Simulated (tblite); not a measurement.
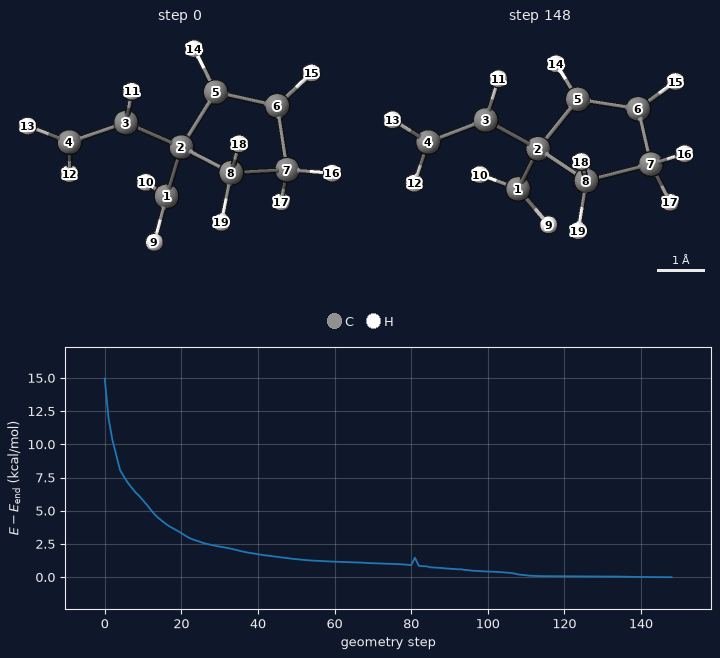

First and last geometry of a relaxation of C8H11 (multiplicity 2), with the history of the run. The picture is a ball-and-stick view, seen face on.

Theory: tblite 0.8.0, GFN2-xTB geometry optimisation, gas phase. 

Question: Read the history and describe the run.

Answer: It converged. H9 moves most after the best rigid fit: 1.30 Å. Largest moves by element: H 1.30 Å, C 0.37 Å. Some distances before and after: C2–C8 1.501 → 1.550 Å, C5–C6 1.353 → 1.324 Å, C1–H9 1.096 → 1.073 Å, C8–H19 1.110 → 1.088 Å. Among the angles between lasting bonds that change: C1–C2–C5 112.9° → 102.8°, H16–C7–H17 114.7° → 107.4°, C7–C6–H15 129.0° → 121.7°. Among other motions, torsion angles change about C2–C3 by about 25°. The energy falls by 15.0 kcal/mol in 148 geometry steps.

Run time: the GFN2-xTB geometry optimisation behind this (19 atoms in its input) took 0.99 s of wall time on one thread of Arm Neoverse V1, with a peak memory of 0.18 GiB. The host was shared, so the time is rough.
